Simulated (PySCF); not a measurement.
Run report: N2H4, single-point calculation

The run: single-point calculation of N2H4, SMILES NN. Method and program: FCI/STO-3G, RHF (PySCF 2.14.0).

A bond length was changed on purpose from its optimised value.

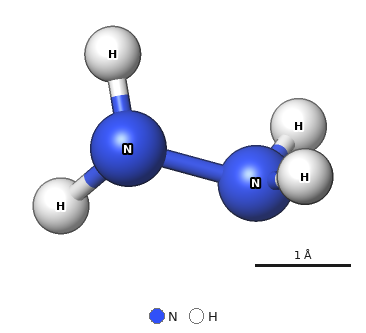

Fig. 1: The input geometry (ball-and-stick view, seen at a tilt).

**The input (input.py)**
```python
from pyscf import gto, scf, mcscf
from pyscf import fci

system = gto.Mole()
system.atom = [
    ('N', (-0.249838, -0.571624, 0.299601)),
    ('N', (0.332562, 0.713876, 0.193601)),
    ('H', (-1.190938, -0.607524, -0.076799)),
    ('H', (0.438700, -1.352200, -0.322700)),
    ('H', (-0.010838, 1.234776, -0.605999)),
    ('H', (0.106762, 1.232976, 1.030801)),
]
system.basis = 'sto-3g'
system.max_memory = 1860
system.spin = 0
system.verbose = 3
system.build()

mf = scf.RHF(system)
mf.conv_tol = 1e-10
mf.kernel()
if not mf.converged:
    mf = mf.newton().run(mf.mo_coeff, mf.mo_occ)

cas = mcscf.CASCI(mf, mf.mo_coeff.shape[-1] - 2, (system.nelec[0] - 2, system.nelec[1] - 2))  # full CI above the frozen core
cas.fcisolver = fci.direct_spin0.FCI(system)  # even spin states alone
cas.kernel()
print('<S^2> = %.4f' % cas.fcisolver.spin_square(cas.ci, cas.ncas, cas.nelecas)[0])
energy = cas.e_tot
print('Final energy', energy)
```

Machine: 1 thread of Arm Neoverse V1, 24 GiB of memory available, shared host.

Launched with:
```bash
OMP_NUM_THREADS=1 python input.py
```

**What the program printed**
```
converged SCF energy = -109.718971185496
CASCI E = -109.849621507510  E(CI) = -47.3754144097252  S^2 = 0.0000000
<S^2> = 0.0000
Final energy -109.84962150751036
```

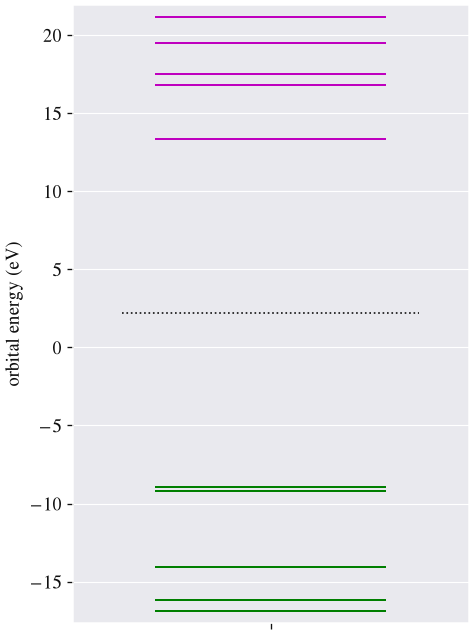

Fig. 2: Orbital energies near the frontier (SCF reference); the dotted line parts filled from empty levels, and levels within 0.02 eV of each other stand side by side. Highest filled −8.92 eV, lowest empty 13.34 eV, 22.26 eV apart.

**Key numbers**

| quantity | value |
| --- | --- |
| outcome | converged |
| total energy | −109.849622 hartree |
| SCF energy | −109.718971 hartree |
| correlation energy | −0.130650 hartree |
| basis functions | 14 |
| HOMO of the SCF reference | −8.92 eV |
| LUMO of the SCF reference | 13.34 eV |
| wall time | 8.4 s |
| peak memory | 0.25 GiB |
